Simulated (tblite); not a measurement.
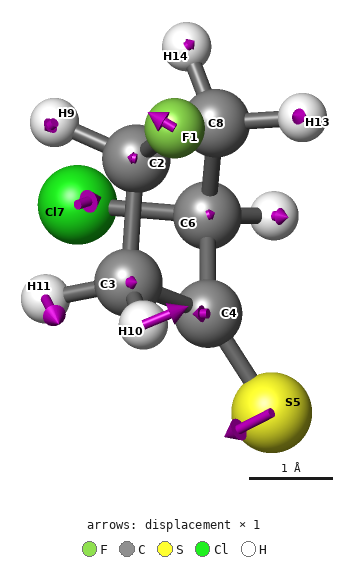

This is a relaxation of C₅H₆ClFS. The starting structure is drawn; purple arrows show the displacements, at their true length. The two geometries are superimposed by the best rigid fit.

Style: ball-and-stick. Shown from a free direction.

All numbers below come from GFN2-xTB geometry optimisation, gas phase in tblite 0.8.0. 

What did the optimiser do to the structure, and how much energy did it gain?

Answer. The atom that moves furthest after the best rigid fit is the S atom (0.79 Å). By element the largest moves are S 0.79 Å, H 0.72 Å, Cl 0.45 Å, F 0.39 Å, C 0.22 Å. Near-neighbour distances that change, for instance: C–S 1.440 → 1.615 Å, C–C 1.499 → 1.533 Å, C–Cl 1.779 → 1.808 Å, C–H 1.119 → 1.092 Å. Among the angles between lasting bonds that change: C–C–H 104.4° → 113.3°, H–C–H 113.9° → 107.0°, C–C–H 104.6° → 111.6°. Among other motions, torsion angles change about C–C by about 35°, C–C by about 30°, C–C by about 25°. After 71 geometry steps the energy has fallen by 27.6 kcal/mol. The run took 0.71 s on 1 thread of Intel(R) Xeon(R) Processor @ 2.70GHz, with other jobs on the host.
